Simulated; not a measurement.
Run report: SnH2Cl2 (charge +1), geometry relaxation (part 1 of 2)

The run: geometry relaxation of SnH2Cl2, charge +1, multiplicity 2. Method and program: PBE0/def2-SVP, UKS, core potentials def2-SVP.

The geometry comes from this level: PBE0-D4/def2-TZVP. Figures and captions count atoms from 1; the log counts them from 0 in places.

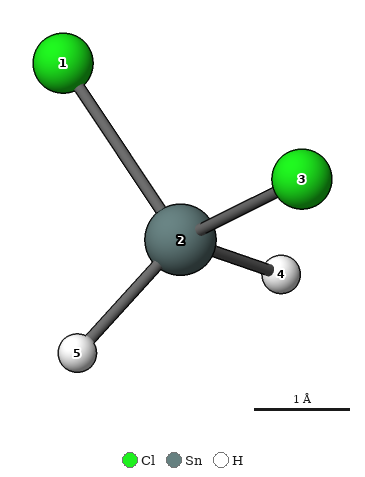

**Figure 1.** The starting structure (ball-and-stick view, seen at a tilt; atoms are numbered from 1 in the order of the input). Sticks mark near contacts. Bond lengths as drawn: Cl–Sn 2.32 Å and H–Sn 1.70 Å.

### Results in brief

```json
{"quantity": "outcome", "value": "converged"}
{"quantity": "total energy", "value": "−1134.979355 hartree"}
{"quantity": "basis functions", "value": "72"}
{"quantity": "largest force", "value": "0.009 eV/Å"}
{"quantity": "⟨S²⟩", "value": "0.757"}
{"quantity": "SCF solution under orbital rotations", "value": "stable"}
{"quantity": "hardware", "value": "1 thread of Arm Neoverse V2, 24 GiB of memory available, shared host"}
{"quantity": "wall time", "value": "2.7 min"}
{"quantity": "peak memory", "value": "0.22 GiB"}
```

### The input
```yaml
crystal:
  periodic: [false, false, false]
  atoms:
    - {symbol: Cl, position_ang: [-1.795300, -0.326200, 1.206500]}
    - {symbol: Sn, position_ang: [0.192400, -0.102900, 0.038600]}
    - {symbol: Cl, position_ang: [-0.250400, 1.295500, -1.753900]}
    - {symbol: H, position_ang: [0.602200, -1.626300, -0.582100]}
    - {symbol: H, position_ang: [1.301000, 0.686300, 1.049400]}
basis:
  gaussian:
    orbitals: def2-SVP
hamiltonian:
  xc: pbe0
relax: {}
magnetization:
  spin_polarized: true
  initial_magnetization: 1
total_charge: 1
```

Launch command:
```bash
dft run job.yaml --threads 1 --pin off --max-ram 3480MiB --events-out events.jsonl --progress --plain --runs-dir runs
```

### The program's output
```
The last accepted step is kept in runs//last_step.txt (removed where the run ends without a failure and the disk answers)
Functional definition: PBE0
  name "PBE0"
  parameter a = 0.25
  parameter kappa = 0.804
  parameter beta = 0.06672455060314922
  exchange = (1 - a)*pbe_x(kappa = kappa, mu = beta*pi^2/3) + a*exact_x
  correlation = pbe_c(beta = beta)
814 factors; integrals over basis functions are off by at most 3.5e-4 eV
mean field evaluation 1: about -30880.9026 eV, gradient 2.2e1 eV
mean field evaluation 2: about -30875.8391 eV, gradient 3.6e1 eV
mean field evaluation 4: about -30884.2723 eV, gradient 1.6e0 eV
mean field evaluation 8: about -30884.2955 eV, gradient 8.7e-2 eV
mean field evaluation 16: about -30884.2956 eV, gradient 6.7e-5 eV
mean field evaluation 32: about -30884.2051 eV, gradient 8.3e-1 eV
mean field -30884.29564614 eV, -1134.9769308682 hartree, gradient 8.3e-6 eV, S^2 0.756713; 6 other end points of the search recorded, 0 dependent functions left out
the calculation of the forces begins
reference -30884.29567135 eV, -1134.9769317948 hartree; 29, 28 occupied and 43, 44 virtual orbitals, 814 factors
relax step   1: F+E_penalty+E_count = -30884.29564614 eV  Δ(F+E_penalty+E_count) = +0.000e0 eV  max|allowed force component| = 4.227e-1 eV/Å  Δτ_max = 0.0000 Å  (101 SCF iters, accepted)
these checks for a lower state are left out or cut short: starts, cluster_reference, orbital_swaps, neighbouring_geometries, increment
814 factors; integrals over basis functions are off by at most 3.8e-4 eV
mean field -30884.32091433 eV, -1134.9778594571 hartree, gradient 7.6e-6 eV, S^2 0.756531; 0 other end points of the search recorded, 0 dependent functions left out
[... from here on the field's lines of each further geometry are left out, up to the last ...]
relax step   2: F+E_penalty+E_count = -30884.32091433 eV  Δ(F+E_penalty+E_count) = -2.527e-2 eV  max|allowed force component| = 1.649e-1 eV/Å  Δτ_max = 0.0509 Å  (41 SCF iters, accepted)
relax step   3: F+E_penalty+E_count = -30884.32513603 eV  Δ(F+E_penalty+E_count) = -4.222e-3 eV  max|allowed force component| = 1.219e-1 eV/Å  Δτ_max = 0.0260 Å  (41 SCF iters, accepted)
relax step   4: F+E_penalty+E_count = -30884.32549367 eV  Δ(F+E_penalty+E_count) = -3.576e-4 eV  max|allowed force component| = 9.599e-2 eV/Å  Δτ_max = 0.0212 Å  (46 SCF iters, accepted)
relax step   5: F+E_penalty+E_count = -30884.32611396 eV  Δ(F+E_penalty+E_count) = -6.203e-4 eV  max|allowed force component| = 4.956e-4 eV/Å  Δτ_max = 0.0090 Å  (44 SCF iters, accepted)
relax step   6: F+E_penalty+E_count = -30884.32640589 eV  Δ(F+E_penalty+E_count) = -2.919e-4 eV  max|allowed force component| = 1.643e-2 eV/Å  Δτ_max = 0.0200 Å  (46 SCF iters, accepted)
relax step   7: F+E_penalty+E_count = -30884.32722216 eV  Δ(F+E_penalty+E_count) = -8.163e-4 eV  max|allowed force component| = 2.259e-2 eV/Å  Δτ_max = 0.0204 Å  (46 SCF iters, accepted)
relax step   8: F+E_penalty+E_count = -30884.32769096 eV  Δ(F+E_penalty+E_count) = -4.688e-4 eV  max|allowed force component| = 5.299e-2 eV/Å  Δτ_max = 0.0107 Å  (42 SCF iters, accepted)
relax step   9: F+E_penalty+E_count = -30884.32978909 eV  Δ(F+E_penalty+E_count) = -2.098e-3 eV  max|allowed force component| = 2.563e-1 eV/Å  Δτ_max = 0.1252 Å  (49 SCF iters, accepted)
relax step  10: F+E_penalty+E_count = -30884.33099193 eV  Δ(F+E_penalty+E_count) = -1.203e-3 eV  max|allowed force component| = 1.379e-1 eV/Å  Δτ_max = 0.0527 Å  (44 SCF iters, accepted)
relax step  11: F+E_penalty+E_count = -30884.33313725 eV  Δ(F+E_penalty+E_count) = -2.145e-3 eV  max|allowed force component| = 1.686e-1 eV/Å  Δτ_max = 0.0596 Å  (47 SCF iters, accepted)
relax step  12: F+E_penalty+E_count = -30884.33476077 eV  Δ(F+E_penalty+E_count) = -1.624e-3 eV  max|allowed force component| = 3.527e-2 eV/Å  Δτ_max = 0.0224 Å  (40 SCF iters, accepted)
relax step  13: F+E_penalty+E_count = -30884.33484197 eV  Δ(F+E_penalty+E_count) = -8.120e-5 eV  max|allowed force component| = 3.640e-2 eV/Å  Δτ_max = 0.0142 Å  (43 SCF iters, accepted)
relax step  14: F+E_penalty+E_count = -30884.33500855 eV  Δ(F+E_penalty+E_count) = -1.666e-4 eV  max|allowed force component| = 2.281e-3 eV/Å  Δτ_max = 0.0042 Å  (38 SCF iters, accepted)
relax step  15: F+E_penalty+E_count = -30884.33523822 eV  Δ(F+E_penalty+E_count) = -2.297e-4 eV  max|allowed force component| = 2.236e-2 eV/Å  Δτ_max = 0.0289 Å  (42 SCF iters, accepted)
relax step  16: F+E_penalty+E_count = -30884.33531897 eV  Δ(F+E_penalty+E_count) = -8.075e-5 eV  max|allowed force component| = 3.030e-2 eV/Å  Δτ_max = 0.0058 Å  (37 SCF iters, accepted)
relax step  17: F+E_penalty+E_count = -30884.33542182 eV  Δ(F+E_penalty+E_count) = -1.028e-4 eV  max|allowed force component| = 3.536e-2 eV/Å  Δτ_max = 0.0056 Å  (36 SCF iters, accepted)
relax step  18: F+E_penalty+E_count = -30884.33556028 eV  Δ(F+E_penalty+E_count) = -1.385e-4 eV  max|allowed force component| = 4.044e-2 eV/Å  Δτ_max = 0.0064 Å  (37 SCF iters, accepted)
relax step  19: F+E_penalty+E_count = -30884.33574769 eV  Δ(F+E_penalty+E_count) = -1.874e-4 eV  max|allowed force component| = 4.761e-2 eV/Å  Δτ_max = 0.0075 Å  (37 SCF iters, accepted)
relax step  20: F+E_penalty+E_count = -30884.33600375 eV  Δ(F+E_penalty+E_count) = -2.561e-4 eV  max|allowed force component| = 5.436e-2 eV/Å  Δτ_max = 0.0090 Å  (37 SCF iters, accepted)
relax step  21: F+E_penalty+E_count = -30884.33635607 eV  Δ(F+E_penalty+E_count) = -3.523e-4 eV  max|allowed force component| = 6.453e-2 eV/Å  Δτ_max = 0.0106 Å  (37 SCF iters, accepted)
relax step  22: F+E_penalty+E_count = -30884.33684790 eV  Δ(F+E_penalty+E_count) = -4.918e-4 eV  max|allowed force component| = 7.358e-2 eV/Å  Δτ_max = 0.0130 Å  (36 SCF iters, accepted)
relax step  23: F+E_penalty+E_count = -30884.33754194 eV  Δ(F+E_penalty+E_count) = -6.940e-4 eV  max|allowed force component| = 8.907e-2 eV/Å  Δτ_max = 0.0156 Å  (37 SCF iters, accepted)
relax step  24: F+E_penalty+E_count = -30884.33853798 eV  Δ(F+E_penalty+E_count) = -9.960e-4 eV  max|allowed force component| = 9.941e-2 eV/Å  Δτ_max = 0.0200 Å  (43 SCF iters, accepted)
relax step  25: F+E_penalty+E_count = -30884.33996703 eV  Δ(F+E_penalty+E_count) = -1.429e-3 eV  max|allowed force component| = 1.284e-1 eV/Å  Δτ_max = 0.0242 Å  (41 SCF iters, accepted)
relax step  26: F+E_penalty+E_count = -30884.34189892 eV  Δ(F+E_penalty+E_count) = -1.932e-3 eV  max|allowed force component| = 1.205e-1 eV/Å  Δτ_max = 0.0362 Å  (42 SCF iters, accepted)
relax step  27: F+E_penalty+E_count = -30884.35419890 eV  Δ(F+E_penalty+E_count) = -1.230e-2 eV  max|allowed force component| = 2.378e-1 eV/Å  Δτ_max = 0.1962 Å  (43 SCF iters, accepted)
relax step  28: F+E_penalty+E_count = -30884.35792511 eV  Δ(F+E_penalty+E_count) = -3.726e-3 eV  max|allowed force component| = 1.884e-1 eV/Å  Δτ_max = 0.0880 Å  (38 SCF iters, accepted)
relax step  29: F+E_penalty+E_count = -30884.36092287 eV  Δ(F+E_penalty+E_count) = -2.998e-3 eV  max|allowed force component| = 4.539e-2 eV/Å  Δτ_max = 0.0315 Å  (35 SCF iters, accepted)
relax step  30: F+E_penalty+E_count = -30884.36140569 eV  Δ(F+E_penalty+E_count) = -4.828e-4 eV  max|allowed force component| = 3.106e-2 eV/Å  Δτ_max = 0.0222 Å  (36 SCF iters, accepted)
relax step  31: F+E_penalty+E_count = -30884.36157108 eV  Δ(F+E_penalty+E_count) = -1.654e-4 eV  max|allowed force component| = 1.453e-2 eV/Å  Δτ_max = 0.0103 Å  (33 SCF iters, accepted)
the calculation of the forces begins
reference -30884.36160462 eV, -1134.9793547977 hartree; 29, 28 occupied and 43, 44 virtual orbitals, 814 factors
relax step  32: F+E_penalty+E_count = -30884.36157940 eV  Δ(F+E_penalty+E_count) = -8.321e-6 eV  max|allowed force component| = 5.821e-3 eV/Å  Δτ_max = 0.0023 Å  (30 SCF iters, accepted)
```

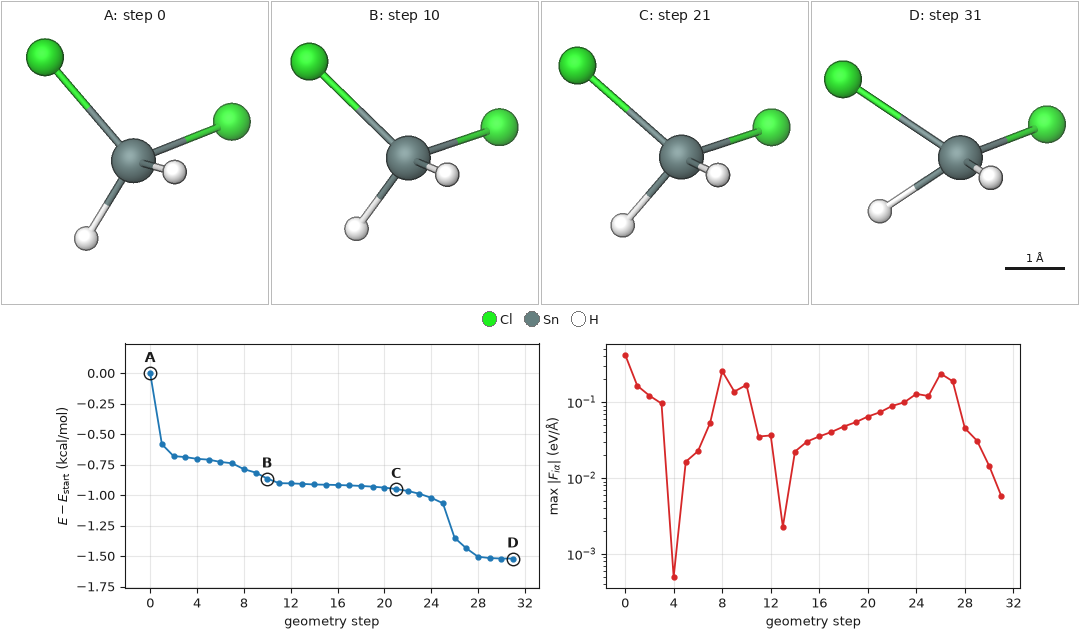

**Figure 2.** Frames of the relaxation (ball-and-stick view, seen at a tilt) above the curves, on which the letters mark them (the first geometry is step 0 here and step 1 in the log).

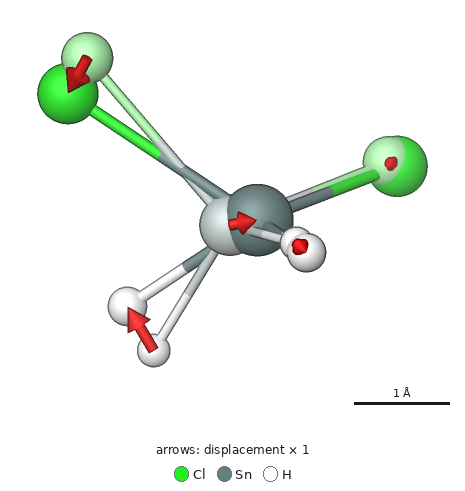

**Figure 3.** Start (faint) and end (solid) with the displacements as red arrows, at true length (ball-and-stick view, seen at a tilt). The two geometries are laid on each other by the best rigid fit. The atom that moves furthest after the best rigid fit is H4 (0.54 Å). By element the largest moves are H 0.54 Å, Cl 0.46 Å, Sn 0.31 Å. Among the contacts that change: Sn2–H4 1.695 → 1.808 Å, Cl1–Sn2 2.316 → 2.403 Å, Sn2–Cl3 2.316 → 2.278 Å, Sn2–H5 1.695 → 1.689 Å. Among the angles that change: Cl1–Sn2–H4 107.8° → 67.9°, Cl3–Sn2–H5 107.8° → 121.6°, Cl1–Sn2–H5 107.8° → 115.3°. Over 31 geometry steps the energy falls by 1.52 kcal/mol. The largest force component goes from 0.42 to 0.0058 eV/Å. (Atoms are counted from 1 in the order of the input.)

```
814 factors; integrals over basis functions are off by at most 3.7e-4 eV
mean field -30884.36157940 eV, -1134.9793538709 hartree, gradient 1.3e-5 eV, S^2 0.757440; 3 other end points of the search recorded, 0 dependent functions left out
the calculation of the forces begins
reference -30884.36160462 eV, -1134.9793547977 hartree; 29, 28 occupied and 43, 44 virtual orbitals, 814 factors
Total energy: -30884.36160462 eV, -1134.9793547977 hartree
Atom 0 at    -1.674641    -0.726926     1.020047 Å, force     0.003231     0.000742    -0.001174 eV/Å
Atom 1 at     0.315615     0.177815     0.022836 Å, force    -0.003557    -0.005774     0.005821 eV/Å
Atom 2 at    -0.193813     1.319809    -1.881858 Å, force    -0.000689     0.001906    -0.005059 eV/Å
Atom 3 at     0.126738    -1.588727    -0.314461 Å, force    -0.000437     0.002443    -0.000647 eV/Å
Atom 4 at     1.476001     0.744430     1.111936 Å, force     0.001451     0.000683     0.001059 eV/Å
Dipole moment:     0.375697    -0.214732     0.358595 e Å
```

### Trajectory as extended XYZ (Å, eV, eV/Å), 32 frames, from step=1 to step=32
```
5
Properties=species:S:1:pos:R:3:forces:R:3 step=1 energy=-30884.29565
Cl   -1.7953   -0.3262    1.2065   -0.4227  -0.0723   0.2835
Sn    0.1924   -0.1029    0.0386    0.2297  -0.1123   0.0587
Cl   -0.2504    1.2955   -1.7539   -0.0619   0.3068  -0.4084
H     0.6022   -1.6263   -0.5821    0.0556  -0.2973  -0.1338
H     1.3010    0.6863    1.0494    0.1992   0.1751   0.2000
5
Properties=species:S:1:pos:R:3:forces:R:3 step=2 energy=-30884.32091
Cl   -1.8143   -0.3495    1.2475    0.0389   0.0136  -0.0359
Sn    0.1944   -0.1039    0.0391    0.1649  -0.0794   0.0425
Cl   -0.2272    1.3167   -1.7940   -0.0033  -0.0309   0.0452
H     0.5886   -1.6592   -0.6072   -0.0674   0.1568   0.0507
H     1.3084    0.7223    1.0730   -0.1332  -0.0602  -0.1025
5
Properties=species:S:1:pos:R:3:forces:R:3 step=3 energy=-30884.32514
Cl   -1.7991   -0.3517    1.2441   -0.0535  -0.0009   0.0241
Sn    0.2119   -0.1123    0.0436    0.1219  -0.0588   0.0314
Cl   -0.2186    1.3074   -1.7844   -0.0186   0.0357  -0.0427
H     0.5653   -1.6580   -0.6187   -0.0107   0.0589   0.0266
H     1.2904    0.7410    1.0738   -0.0391  -0.0348  -0.0395
5
Properties=species:S:1:pos:R:3:forces:R:3 step=4 energy=-30884.32549
Cl   -1.8045   -0.3472    1.2402    0.0562   0.0022  -0.0272
Sn    0.2305   -0.1213    0.0484   -0.0960   0.0464  -0.0247
Cl   -0.2265    1.3094   -1.7839    0.0179  -0.0380   0.0462
H     0.5626   -1.6571   -0.6196    0.0033  -0.0303  -0.0149
H     1.2879    0.7426    1.0734    0.0185   0.0198   0.0205
```
